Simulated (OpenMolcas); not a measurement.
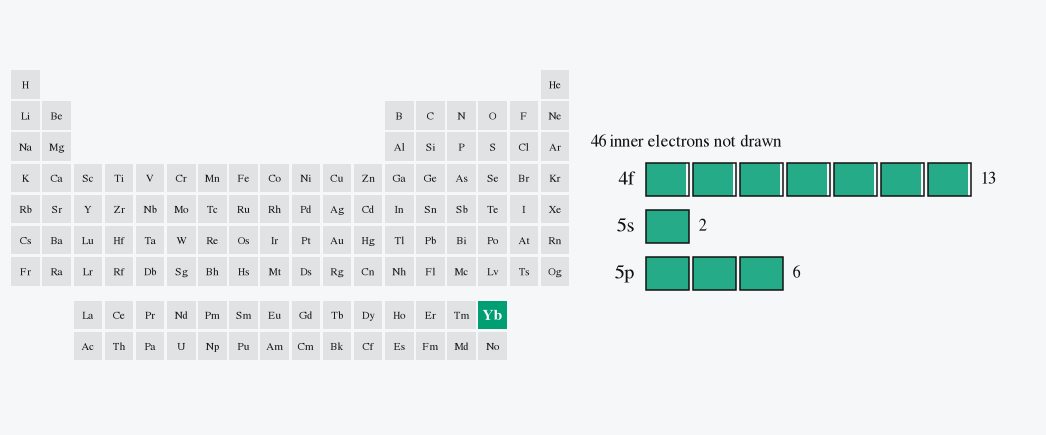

Fig. 1: Left, the place of ytterbium in the periodic table; right, the outer shells of the leading configuration of the lowest level: a box for each of the 2l + 1 orbitals, shaded by the share of the shell that is filled, with the electron count at the right.

# Run report: Yb³⁺ complex, multiconfigurational calculation

Yb³⁺ with 6 ligands (F; octahedron, 2.3 Å), neutralised by 6 outer point charges of +0.5 e, whose field is part of the energies. Computed at this level: state-averaged SS-CASPT2, IPEA shift 0.25, imaginary shift 0.1 hartree, closed shells 5s 5p of the metal and the valence shells of the ligands correlated, active space 13 electrons in the shell 4f, basis ANO-RCC-VDZP on the metal and ANO-RCC-VDZP on the ligands, DKH2 scalar Hamiltonian, spin-orbit coupling by RASSI with atomic mean-field integrals (OpenMolcas).

**Input**
```
&GATEWAY
Coord
7

Yb 0.0 0.0 0.0
F 2.300000 0.000000 0.000000
F 0.000000 2.300000 0.000000
F -2.300000 0.000000 0.000000
F 0.000000 -2.300000 0.000000
F 0.000000 0.000000 2.300000
F 0.000000 0.000000 -2.300000
Basis=Yb.ANO-RCC-VDZP,F.ANO-RCC-VDZP
Group=XYZ
NoMove
AngMom=0.0 0.0 0.0
AMFI
RICD
XField
3 Angstrom 0
5.100000 0.000000 0.000000 0.500000
0.000000 5.100000 0.000000 0.500000
0.000000 0.000000 5.100000 0.500000
&SEWARD
&RASSCF
FileOrb=start.orb
Symmetry=2
Spin=2
nActEl=13 0 0
Inactive=30 27
Ras2=0 7
CIRoot=7 7 1
SDav=7
CIMx=300
Iter=150 100
PrWF=0.3
OrbListing=Nothing
MaxOrb=0
LevShft=1.0
>>> COPY $Project.JobIph JOB001
&RASSI
NrOfJobIphs=1 7
1 2 3 4 5 6 7
IphNames
JOB001
EJob
SpinOrbit
DIPRint=1.0
SOCoupling=1000.0
Subsets=2
Property=9
'ANGMOM' 1 'ANGMOM' 2 'ANGMOM' 3 'MLTPL  1' 1 'MLTPL  1' 2 'MLTPL  1' 3
'AMFI' 1 'AMFI' 2 'AMFI' 3
SOProperty=3
'ANGMOM' 1 'ANGMOM' 2 'ANGMOM' 3
>>> COPY JOB001 $Project.JobIph
&CASPT2
Multistate=7 1 2 3 4 5 6 7
NoMult
Frozen=17 12
IPEA=0.25
Imaginary=0.1
MaxIter=60
WThr=0.0 0.3 0.05
PrWF=0.5
NoMix
```

The file start.orb holds starting orbitals from an earlier step. A driver script formed the levels outside the program, from RASSI's spin-orbit matrix and the CASPT2 energies (for multi-state variants, the effective Hamiltonian), averaged over the components of each term or state. The log and the time are those of the CASPT2 step.

Run as:
```bash
OMP_NUM_THREADS=1 MOLCAS_MEM=2457 MOLCAS_PROJECT=a pymolcas a.inp > a.log  # once for each step of the input, in one work folder
```

**The program's output (extracts)**
```
--- CASPT2 ---
Orbital specifications:
      -----------------------

      Symmetry species                           1   2
                                                ag  au
      Frozen orbitals                           17  12
      Inactive orbitals                         13  15
      Active orbitals                            0   7
      Secondary orbitals                        48  40
      Deleted orbitals                           0   0
      Number of basis functions                 78  74
Type of calculation                        SS-CASPT2
      Fock operator                              state-specific
      IPEA shift                                 0.25
      Real shift                                 0.00
      Imaginary shift                            0.10
      The input orbitals will be transformed to quasi-canonical
Reference energy:      -14644.9727265927
      E2 (Non-variational):      -2.1335634511
      Shift correction:          -0.0012638253
      E2 (Variational):          -2.1348272763
      Total energy:          -14647.1075538691
      Residual norm:              0.0000006688
      Reference weight:           0.68780
      Contributions to the CASPT2 correlation energy
      Active & Virtual Only:         -0.4742504728
      One Inactive Excited:          -0.2105846794
      Two Inactive Excited:          -1.4487282989
Reference energy:      -14644.9727265927
      E2 (Non-variational):      -2.1335634881
      Shift correction:          -0.0012638243
      E2 (Variational):          -2.1348273124
      Total energy:          -14647.1075539051
      Residual norm:              0.0000006679
      Reference weight:           0.68780
      Contributions to the CASPT2 correlation energy
      Active & Virtual Only:         -0.4742505055
      One Inactive Excited:          -0.2105847043
      Two Inactive Excited:          -1.4487282783
::    CASPT2 Root  1     Total energy: -14647.10755387
::    CASPT2 Root  2     Total energy: -14647.10755391
::    CASPT2 Root  3     Total energy: -14647.10761172
::    CASPT2 Root  4     Total energy: -14647.10556530
::    CASPT2 Root  5     Total energy: -14647.10554999
::    CASPT2 Root  6     Total energy: -14647.10544881
::    CASPT2 Root  7     Total energy: -14647.10417284
```

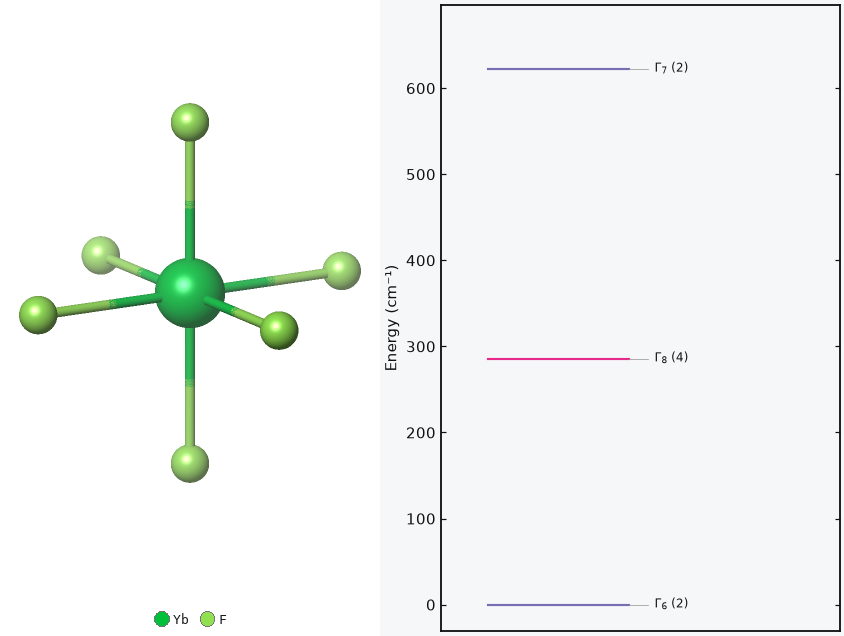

Fig. 2: Yb³⁺ (4f¹³) with 6 ligands, F⁻, at 2.3 Å (arrangement: octahedron, Oh), neutralised by outer point charges of +0.5 e, and its levels. Labels give the representation in O, Td, D4 or D3 as the site allows (double group for half-integer spin) where it could be assigned and, in brackets, the degeneracy; spin-free states, where drawn, share the zero of the spin-orbit levels. The ground level is Γ₆, a Kramers doublet, 100 % from states of spin multiplicity 2, effective J = 3.50, with |mJ| = 1/2 the largest share (58 %). Its principal g values are 2.66, 2.66 and 2.66, isotropic. The next level lies at 286 cm⁻¹ (Γ₈). The lowest J multiplet spreads over 622 cm⁻¹.

**Results in brief**

- outcome: converged
- energy of the lowest spin-free term: −14647.10757 hartree
- energy of the lowest spin-orbit level: −14647.12804 hartree
- CASPT2 correlation energy: −2.1348 hartree
- largest spread among components of a term: 25.6 cm⁻¹
- lowest reference weight: 0.688
- hardware: 1 thread of Arm Neoverse V2, 24 GiB of memory available, shared host
- wall time: 23 s
- peak memory: 0.6 GiB

**Notes**

Limits: distances are set from ionic radii, not optimised.
